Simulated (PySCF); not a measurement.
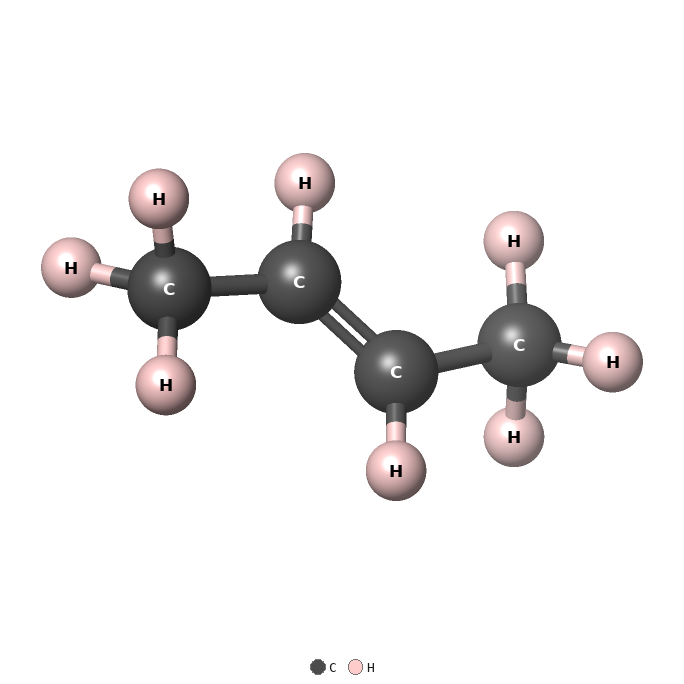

Geometry: a frame of a GFN2-xTB molecular-dynamics simulation, not a minimum. Level of theory: PBE0/def2-SVPD, gas phase (PySCF 2.14.0). Excitations: vertical, linear response.

What does the calculation give?

The species is C₄H₈ (`C/C=C/C`).
- dipole moment: 0.19 D
- HOMO energy (Kohn–Sham orbital): −6.70 eV
- LUMO energy (Kohn–Sham orbital): 0.53 eV
- HOMO–LUMO gap: 7.23 eV
- mean static polarisability: 54.7 bohr³
- lowest vertical singlet excitation: 6.48 eV
- its oscillator strength: 0.006
- brightest of the 5 lowest singlets: 7.11 eV
- its oscillator strength: 0.24

Time and hardware: the TDDFT PBE0/def2-SVPD run behind this (12 atoms in its input) took 22 s (wall time) on one thread (processor not recorded).
